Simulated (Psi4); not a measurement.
# BH3Br− (SMILES [H][B-]([H])([H])Br): M06-2X/aug-cc-pVTZ (density fitting)

What is the energy change on altering one bond length of BH3Br− at M06-2X/aug-cc-pVTZ (density fitting)? 

Program for the calculation: Psi4 1.11.

1 further run of the same task is left out (set aside as unsound or not needed).

**1. The molecule**

BH3Br−: 5 atoms, total charge -1, spin state singlet. SMILES: `[H][B-]([H])([H])Br`. The shape is that of a GFN2-xTB optimisation.

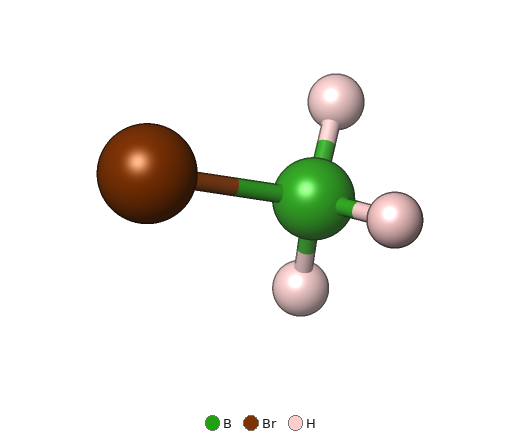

Viewed from a chosen angle; boron green, bromine brown, hydrogen pink.

**2. A single-point energy at M06-2X/aug-cc-pVTZ (density fitting)**

Input file bbrh3.in:

```
memory 1600 mb

molecule {
  -1 1
  B
  Br 1 2.028121
  H 1 1.211396 2 107.5249
  H 1 1.211551 3 111.23009 2 117.61159
  H 1 1.21122 3 111.12945 4 124.59485
}

set basis aug-cc-pVTZ
set scf_type disk_df

e, wfn = energy('m06-2x', return_wfn=True)
print_variables()
```

Command:

```bash
$ psi4 bbrh3.in bbrh3.out -n 1
```

bbrh3.out:

```text
[...]
  Running in c1 symmetry.
[...]
  Nuclear repulsion =   73.902011610629913
[...]
  Multiplicity = 1
[...]
  Nalpha       = 22
  Nbeta        = 22
[...]
    Number of basis functions: 174
[...]
   @DF-RKS iter   1: -2600.59452712210032   -1.71852e+00   6.90016e-03 ADIIS/DIIS
[...]
   @DF-RKS iter   8: -2600.96447233490335   -3.65112e-08   2.98348e-07 DIIS
[...]
    Orbital Energies [Eh]
    ---------------------
    Doubly Occupied:
       1A   -485.143193     2A    -63.130257     3A    -56.948435
       4A    -56.947484     5A    -56.947483     6A     -8.792449
       7A     -6.801780     8A     -6.612049     9A     -6.608305
      10A     -6.608302    11A     -2.646053    12A     -2.644586
      13A     -2.644584    14A     -2.641130    15A     -2.641126
      16A     -0.630984    17A     -0.365051    18A     -0.194956
      19A     -0.194820    20A     -0.174156    21A     -0.111653
      22A     -0.111511
[...]
  @DF-RKS Final Energy: -2600.96447233490335
   => Energetics <=
    Nuclear Repulsion Energy =             73.9020116106299128
    One-Electron Energy =               -3774.8147328295326588
    Two-Electron Energy =                1145.5639759547868834
    DFT Exchange-Correlation Energy =     -45.6157270707873153
    Empirical Dispersion Energy =           0.0000000000000000
    VV10 Nonlocal Energy =                  0.0000000000000000
    Total Energy =                      -2600.9644723349028936
[...]
 Multipole Moments:
 ------------------------------------------------------------------------------------
     Multipole            Electronic (a.u.)      Nuclear  (a.u.)        Total (a.u.)
 ------------------------------------------------------------------------------------
 L = 1.  Multiply by 2.5417464519 to convert [e a0] to [Debye]
 Dipole X            :          0.0016723           -0.0012713            0.0004010
 Dipole Y            :         -0.0048187            0.0042561           -0.0005626
 Dipole Z            :          8.4476370           -6.8929941            1.5546429
 Magnitude           :                                                    1.5546430
[...]
```

Run time: 17 s. Hardware: 1 thread of Intel Xeon 6975P-C (Granite Rapids), shared host; peak memory 1.5 GiB.

**3. The distorted shape, same level**

Input file calc.in:

```
memory 1600 MB

molecule geom {
  -1 1
  B     -0.808840    -0.004450     0.077242
  Br    -0.791230    -0.026010     2.105172
  H      1.149500     0.010510    -0.559790
  H     -1.392140     0.997640    -0.274088
  H     -1.382850    -1.002340    -0.299298
}

set globals {
  basis    aug-cc-pVTZ
  scf_type disk_df
}

energy('m06-2x')
print_variables()
```

Command:

```bash
$ psi4 -n 1 calc.in calc.out
```

calc.out:

```text
[...]
  Running in c1 symmetry.
[...]
  Nuclear repulsion =   71.506649709523103
[...]
  Multiplicity = 1
[...]
  Nalpha       = 22
  Nbeta        = 22
[...]
    Number of basis functions: 174
[...]
   @DF-RKS iter   1: -2600.51312553082016   -1.78345e+00   6.83650e-03 ADIIS/DIIS
[...]
   @DF-RKS iter   8: -2600.88637396295962   -1.70337e-07   6.01686e-07 DIIS
[...]
    Orbital Energies [Eh]
    ---------------------
    Doubly Occupied:
       1A   -485.170437     2A    -63.157500     3A    -56.975764
       4A    -56.974716     5A    -56.974597     6A     -8.819704
       7A     -6.888803     8A     -6.639587     9A     -6.635564
      10A     -6.635136    11A     -2.673603    12A     -2.672137
      13A     -2.671758    14A     -2.668018    15A     -2.668010
      16A     -0.657261    17A     -0.376245    18A     -0.228230
      19A     -0.207328    20A     -0.174307    21A     -0.139219
      22A     -0.084910
[...]
  @DF-RKS Final Energy: -2600.88637396295962
   => Energetics <=
    Nuclear Repulsion Energy =             71.5066497095231028
    One-Electron Energy =               -3768.8180284039613070
    Two-Electron Energy =                1141.9717553655773372
    DFT Exchange-Correlation Energy =     -45.5467506340985437
    Empirical Dispersion Energy =           0.0000000000000000
    VV10 Nonlocal Energy =                  0.0000000000000000
    Total Energy =                      -2600.8863739629596239
[...]
 Multipole Moments:
 ------------------------------------------------------------------------------------
     Multipole            Electronic (a.u.)      Nuclear  (a.u.)        Total (a.u.)
 ------------------------------------------------------------------------------------
 L = 1.  Multiply by 2.5417464519 to convert [e a0] to [Debye]
 Dipole X            :         -1.9651153            0.7577905           -1.2073248
 Dipole Y            :         -0.1103916            0.0807788           -0.0296128
 Dipole Z            :          9.4256964           -7.1569576            2.2687388
 Magnitude           :                                                    2.5701529
[...]
```

Wall time 17 s (1 thread of Intel Xeon 6975P-C (Granite Rapids), shared host); peak memory 1.5 GiB.

**4. Outcome**

Level: M06-2X/aug-cc-pVTZ (density fitting).

| quantity | value |
| --- | --- |
| first shape: total energy | -2600.96447 Eh |
| first shape: HOMO energy | -3.03 eV |
| first shape: LUMO energy | 3.08 eV |
| first shape: HOMO–LUMO gap (to an unbound level, set by the basis) | 6.12 eV |
| distorted shape: total energy | -2600.88637 Eh |
| distorted shape: HOMO energy | -2.31 eV |
| distorted shape: LUMO energy | 3.05 eV |
| distorted shape: HOMO–LUMO gap (to an unbound level, set by the basis) | 5.36 eV |
| energy change with the B1–H3 bond stretched from 1.211 to 2.059 Å | 2.125 eV |

In words: With the B1–H3 bond stretched from 1.211 to 2.059 Å the energy rises by 2.13 eV (205 kJ/mol). The first shape isn't relaxed at this level, so the change isn't measured from a minimum.
